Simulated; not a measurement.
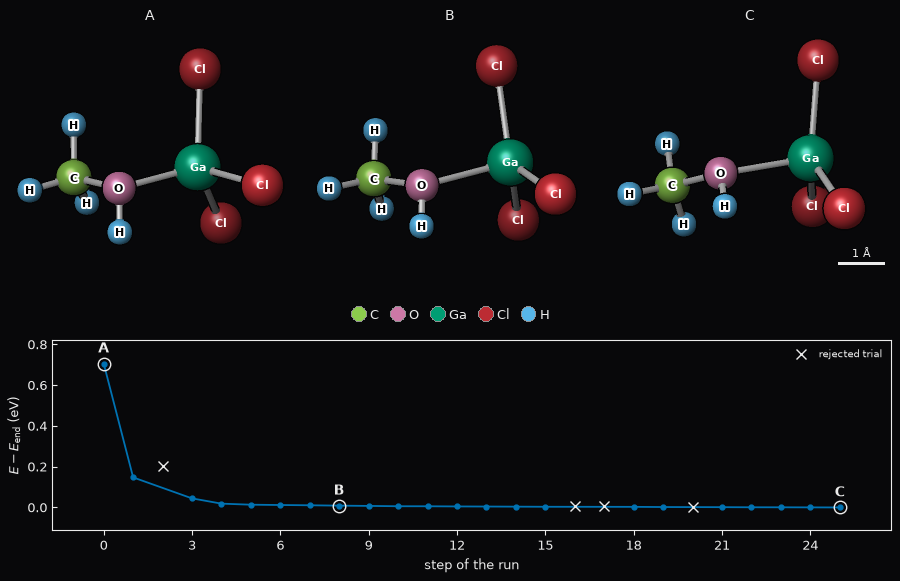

Frames of a relaxation of CH$_{4}$Cl$_{3}$GaO (coarse preliminary run), marked on the history of the run. The picture is a ball-and-stick view, seen at a tilt.

The start comes from a force field.

All numbers below come from RKS PBE-D4/def2-SVP.

Input file:
```yaml
crystal:
  periodic: [false, false, false]
  atoms:
    - {symbol: C, position_ang: [0.409400, -1.101700, 0.835300]}
    - {symbol: O, position_ang: [0.912000, -0.092700, -0.036000]}
    - {symbol: Ga, position_ang: [-0.445400, 1.061400, -0.628000]}
    - {symbol: Cl, position_ang: [-1.870300, -0.043600, -1.747800]}
    - {symbol: Cl, position_ang: [0.483300, 2.575200, -1.948700]}
    - {symbol: Cl, position_ang: [-1.353300, 2.081500, 1.107100]}
    - {symbol: H, position_ang: [1.186000, -1.756800, 1.150200]}
    - {symbol: H, position_ang: [-0.397300, -1.635100, 0.314800]}
    - {symbol: H, position_ang: [-0.041000, -0.561700, 1.783500]}
    - {symbol: H, position_ang: [1.199800, -0.577600, -0.827600]}
basis:
  gaussian: {orbitals: def2-SVP}
hamiltonian: {xc: pbe, dispersion: d4}
relax: {f_tol: 0.03, max_steps: 200}
```

Launched with:
```bash
dft run in.yaml --threads 4 --pin off --events-out ev --progress --plain --max-ram 11315MiB
```

Describe the path.

The largest move after the best rigid fit is that of H10, 0.72 Å. By element the largest moves are H 0.72 Å, Cl 0.64 Å, Ga 0.36 Å, O 0.35 Å, C 0.19 Å. Near-neighbour distances that change, for instance: O2–Ga3 1.877 → 2.075 Å, C1–H9 1.180 → 1.105 Å, Ga3–Cl6 2.208 → 2.157 Å, Ga3–Cl4 2.123 → 2.173 Å. Bond angles that change, for instance: O2–Ga3–Cl5 107.8° → 91.1°, C1–O2–Ga3 111.9° → 122.7°, Cl5–Ga3–Cl6 109.0° → 119.6°. Among other motions, groups turn about O2–Ga3 by about 45°. After 21 accepted moves (25 points after the start) the energy has fallen by 0.706 eV. Largest force component: 3.5 eV/Å at the start, 0.0056 eV/Å at the end. The line search rejected the trial steps at points 2, 16, 17, 20 of the run, counted from 0. The forces were under the threshold at step 18 (counted from 0), but the run went on from there. The run took 49 s on 4 threads of Arm Neoverse V1 (shared host). From step 0 to 8: Ga3 moves most (0.30 Å), energy −0.698 eV. From step 8 to 25: Cl6 moves most (0.55 Å), energy −0.009 eV.
